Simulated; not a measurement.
# Quasiparticle gap of InGaP2 (zincblende [001] superlattice) (Pmm2), part 2 of 2

Wanted: the fundamental gap of InGaP2 (zincblende [001] superlattice) (Pmm2) with a many-body correction, and what it costs.

PBEsol, then G0W0 on it, plane waves, PAW. Known limits of the many-body steps: not at the basis limit; no spin-orbit coupling; coarse k mesh.

So far. Step 2 (The PBEsol band structure): The gap is direct, at Γ. Step 3 (The quasiparticle correction): The gap on the mesh goes from 0.89 eV to 1.61 eV, a correction of +0.72 eV. Between the two edge states, bare exchange in place of the xc potential would open the gap by 5.87 eV, and correlation takes back 5.15 eV.

The structure was built from a prototype and need not be the compound's stable phase.

### 3. The quasiparticle correction (continued)

Level of this step: G0W0 on PBEsol, plane waves, PAW; PAW set soft_1.

Mean over the mesh in bins of 0.25 1/Å. The static inverse dielectric function, diagonal by length of q+G:

| length of q+G (Å⁻¹) | static inverse dielectric function, diagonal |
| --- | --- |
| 0.28 | 0.120 |
| 0.53 | 0.186 |
| 0.77 | 0.256 |
| 0.97 | 0.316 |
| 1.25 | 0.401 |
| 1.50 | 0.477 |
| 1.75 | 0.546 |
| 2.01 | 0.616 |
| 2.24 | 0.669 |
| 2.50 | 0.720 |
| 2.77 | 0.765 |
| 3.01 | 0.800 |
| 3.25 | 0.833 |
| 3.50 | 0.864 |
| 3.74 | 0.891 |
| 4.00 | 0.915 |
| 4.25 | 0.935 |
| 4.50 | 0.950 |
| 4.75 | 0.962 |

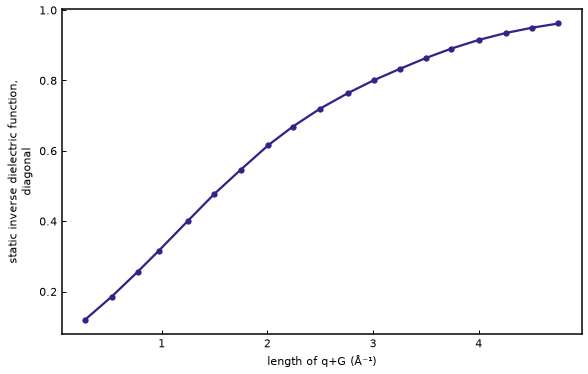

Static inverse dielectric function, diagonal, plotted against length of q+G.

The parts of the quasiparticle energy at the two band edges (eV; QP = start + Σx + Σc − Vxc):

| run | edge | start | Σx | Σc | Vxc | Z | QP |
| --- | --- | --- | --- | --- | --- | --- | --- |
| G0W0 | valence top | 7.06 | -16.92 | 1.39 | -15.21 | 0.75 | 6.74 |
| G0W0 | conduction bottom | 7.95 | -10.30 | -3.76 | -14.46 | 0.77 | 8.35 |

### 4. What spin-orbit coupling does to the gap

Spin-orbit coupling can split or shift the edges; a non-collinear run measures by how much.

This step: DFT, PBEsol with spin-orbit coupling, plane waves, PAW; PAW set soft_1.

input.yaml reads:

```yaml
crystal:
  lattice:
    - [3.9934977685, 0.0, 0.0]
    - [0.0, 3.9912654442, 0.0]
    - [0.0, 0.0, 5.684030247]
  atoms:
    - { symbol: Ga, position: [0.0, 0.0, 0.1160816638] }
    - { symbol: P, position: [0.5, 0.0, 0.3446070586] }
    - { symbol: In, position: [0.5, 0.5, 0.6160108599] }
    - { symbol: P, position: [0.0, 0.5, 0.8870576487] }
kpoints:
  mp_grid: { grid: [6, 6, 4] }
  band_path:
    path:
      - [0.0, 0.0, 0.0]
      - [0.5, 0.0, 0.0]
      - [0.5, 0.5, 0.0]
      - [0.0, 0.5, 0.0]
      - [0.0, 0.0, 0.5]
      - [0.5, 0.0, 0.5]
      - [0.5, 0.5, 0.5]
      - [0.0, 0.5, 0.5]
    npoints: 1
hamiltonian:
  xc: pbesol
  pseudopotentials: { kind: paw_fr, paw: { folder: soft_1 }, xc_functional: pbe }
scf:
  occupations: { method: fermi_dirac, width: 0.02 }
  n_extra_bands: 10
magnetization:
  noncollinear: true
  spin_orbit: true
output:
  eigenvalues: true
```

On the command line:

```sh
$ dft run input.yaml --threads 4 --pin off --max-ram 17510MiB --backend cpu --events-out ev --progress --plain --runs-dir out
```

Numbers of over 12 decimals in the logs are rounded to 6 here.

Output:

```text
[...]
non-collinear run that drives no moment, with spin-orbit: no starting moment large enough to seed its density (crystal.atoms[].spin), no starting occupations that ask for one, no magnetisation constraint and no magnetic field, so the semilocal B_xc is pinned to zero
Crystal: 4 atoms, lattice volume = 90.598 Å³
Basis set: ecut = 420 eV, 1787 PW (Γ)
Bands: 46, of which v1, the nominal top of the filled ones, is band 36 counted from 1 (35 counted from 0)
Symmetry: 4 space group operations + 4 with time reversal
[...]
k-points: 48 of 144 (time reversal used)
Projection manifold: j_resolved (fully-relativistic pseudo-atomic orbitals)
[...]
SCF iter   1: F=—  HF=-10752.207941 eV  |F-HF|=—  |Δ(HF+E_count)|=         —  Δρ=3.84e-2  dr2=1.37e0  dr2_m=0.00e0 (ungated)  ethr=3.10e-3  |M|=0.00e0 ∫|m|=0.00e0 μB  |m|>n=0.0e0 m-floor=0.0e0 τ_xc=0.0e0  β_m=0.30  ⟨swp⟩=7.9  Hψ=11911  notcnv=0
[...]
spin=Noncollinear: Resta preconditioning applied to the charge; magnetization (m_x, m_y, m_z) channels mix plain (no charge-response kernel on spin).
SCF iter   2: F=—  HF=-10751.988286 eV  |F-HF|=—  |Δ(HF+E_count)|=   2.20e-1  Δρ=2.78e-2  dr2=6.32e-1  dr2_m=0.00e0 (ungated)  ethr=3.10e-3  |M|=0.00e0 ∫|m|=0.00e0 μB  |m|>n=0.0e0 m-floor=0.0e0 τ_xc=0.0e0  β_m=0.59  ⟨swp⟩=1.6  Hψ=2743  notcnv=0  defer=171
[...]
SCF iter   8: F=-10751.842494 eV  HF=-10751.842494 eV  |F-HF|=1.99e-8  |Δ(HF+E_count)|=   1.47e-6  Δρ=8.75e-6  dr2=5.80e-8  dr2_m=0.00e0 (ungated)  ethr=2.78e-10  |M|=0.00e0 ∫|m|=0.00e0 μB  |m|>n=0.0e0 m-floor=0.0e0 τ_xc=0.0e0  ⟨swp⟩=11.5  Hψ=9278  notcnv=0
SCF 1 converged in 8 iterations: F = -10751.842494 eV  dr2 = 5.80e-8
[...]
SCF converged after 8 iterations
Magnetization: |M| = 0.0000 μB,  M = (+0.0000, +0.0000, +0.0000) μB
Absolute magnetization: 0.0000 μB (∫|m|)
  site 0: m = (+0.0000, +0.0000, +0.0000) μB, |m| = 0.0000 μB  (R = 0.98 Å)
  site 1: m = (+0.0000, +0.0000, +0.0000) μB, |m| = 0.0000 μB  (R = 0.98 Å)
  site 2: m = (+0.0000, +0.0000, +0.0000) μB, |m| = 0.0000 μB  (R = 1.04 Å)
  site 3: m = (+0.0000, +0.0000, +0.0000) μB, |m| = 0.0000 μB  (R = 0.98 Å)
Free energy (F): -10751.842494 eV
[...]
Internal energy: -10751.842494 eV  (E = F + TS)
E sigma→0 (E₀):  -10751.842494 eV
Fermi energy:    7.507663 eV
[...]
--- Band table (eV; the first three rows and the last of 48) ---
  k-point 0: bands = [... 32 lower, 7.0206, 7.0206, 7.0723, 7.0723, 7.9414, 7.9414, 8.6629, 8.6629, ... 6 higher]
  k-point 1: bands = [... 32 lower, 6.4466, 6.4466, 6.5087, 6.5087, 8.6654, 8.6654, 8.9882, 8.9882, ... 6 higher]
  k-point 2: bands = [... 32 lower, 5.7532, 5.7532, 5.8371, 5.8371, 9.0568, 9.0568, 9.0958, 9.0958, ... 6 higher]
  k-point 47: bands = [... 32 lower, 3.7638, 3.7638, 3.8354, 3.8354, 11.3820, 11.3820, 11.3830, 11.3830, ... 6 higher]
```

The job ended after 36 s (4 threads of Arm Neoverse N1, shared host; peak memory 0.85 GiB; 2.4 min of CPU time).

Numbers from this step:

```yaml
gap: 0.8691 eV
valence_top_at: Γ
conduction_bottom_at: Γ
least_direct_gap: 0.8691 eV
```

The gap stands −0.03 eV against PBEsol.

With spin-orbit coupling the PBEsol gap goes from 0.896 eV to 0.869 eV, a change of −0.027 eV, read at the same corners and edge points and on the mesh. Added to the G0W0 gap, 1.613 eV, it gives 1.586 eV.

### 5. Outcome

| Item | Value |
| --- | --- |
| PBEsol gap | 0.90 eV, direct |
| G0W0 gap on the mesh | 1.61 eV, from k = Γ to k = Γ |
| with the spin-orbit change | 1.59 eV |
| GW settings | 4×4×4 mesh, 175 empty bands, screening to 90 eV, PAW set soft_1 files |
| known limits | not at the basis limit; coarse k mesh |

**Reading.** The correction moves the gap on the mesh from 0.89 eV to 1.61 eV (+0.72 eV): the valence edge shifts by −0.32 eV and the conduction edge by +0.40 eV on the run's own scale. Z is 0.75 and 0.77 at the edges, as usual for well-defined quasiparticles. The GW step took 2.4 min, about 14 times the 11 s of the PBEsol step. The run is at finite bands, cutoff and mesh; with a second rung (62 bands and 36 eV gave 1.65 eV, 193 bands and 90 eV 1.61 eV), a line in one over the bands estimates the limit at 1.60 eV on this mesh. The 4×4×4 mesh is coarse for this cell (its supercell is 16 Å along the shortest edge). The RPA ε∞ on it, from the PBEsol start, is 15.61, 20.61 and 20.74; such meshes misread the long-range screening, most where the gap is narrow.

[Paths, hosts, dates, memory and timing lines, banners, echoed tables and standing remarks are left out of the program output.]

[Logs are printed without paths, hosts, clocks, repeated set-up lines and the standing remarks that a program may print on its own settings, such as how far it seeks lower states.]

[Runs of the session that timed out or met a known fault of the program may be left out.]

[Cells called generated may have been cut or substituted from an entry of the Crystallography Open Database or the Materials Project.]

[Hosts, paths, dates, database ids (printed as entryN), source tags and the programs' standing remarks are cut or masked in the printed files.]
